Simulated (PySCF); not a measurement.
**C2H8BFSi: density, localisation and related maps**

The calculation's input:

```
{"job": {"kind": "uv", "xc": "PBE0", "basis": "def2-SVPD", "nstates": 8, "ntriplets": 3}, "charge": 0, "multiplicity": 1}
B      0.155965     1.651096    -0.240408
C     -0.259008     0.301921     0.380633
Si     1.327033    -0.806275     0.257277
C     -1.405812    -0.422076    -0.295309
F     -1.499291    -1.733948     0.136104
H     -0.069757     1.879959    -1.366299
H      0.738656     2.433141     0.404593
H     -0.467986     0.360971     1.451402
H      2.467841    -0.092891     0.833351
H      1.586607    -1.111695    -1.151103
H      1.069922    -2.029031     1.014468
H     -2.372882     0.037693    -0.062031
H     -1.275676    -0.468379    -1.380407
```

Launched as:

```sh
OMP_NUM_THREADS=1 python probes_run.py task.json out
```

Geometry: GFN2-xTB.

These are results of PySCF, PBE0/def2-SVPD, SCF density, gas phase, not measurements.

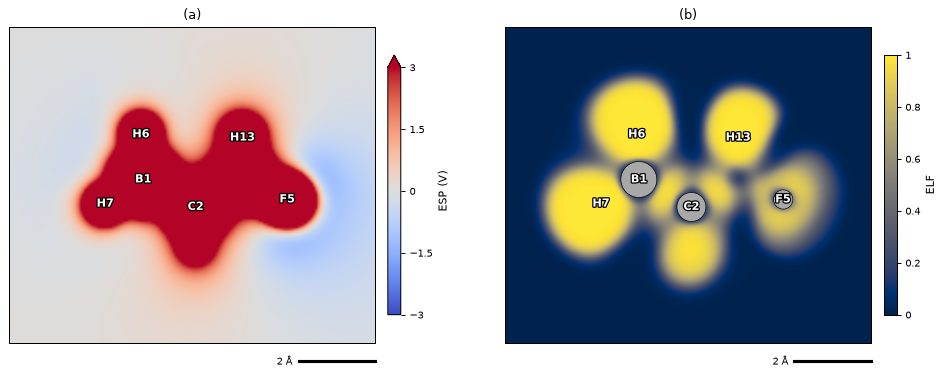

Figure 1. (a) electrostatic potential; (b) ELF on the plane of atoms H6, B1 and H7. Grey discs cover the atomic cores in the ELF map.

### What does the map show?

Atoms in the plane: B, C, F and H.
C–B (1.54 Å): the ELF peaks at about 0.95 between the atoms: localised, covalent bonding.
B–H (1.17 Å): the ELF climbs to about 1 towards the hydrogen, as it does in any bond to H (an ordinary covalent bond to hydrogen).
The ELF also peaks beside F5, away from the bonds: lone-pair regions.
In this plane, outside the dense part of the molecule, the potential is most negative (−1.1 V) near F5.

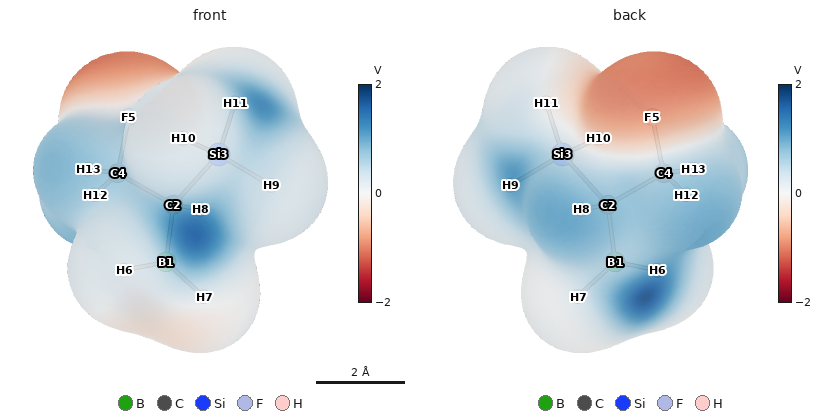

Figure 2. The molecular electrostatic potential painted on the density surface at 0.002 e/bohr³, seen from the front and from behind; red is negative and blue positive.

### Describe the electrostatic potential map.

The most negative region (about −1.0 V) lies over F5, the most positive (about +1.6 V) over B1 and Si3.

Time and hardware: the TDDFT PBE0/def2-SVPD run behind this (13 atoms in its input) took 22 s on one thread of Arm Neoverse V2, with a peak memory of 0.7 GiB. The host was shared with other jobs, which can slow a run.
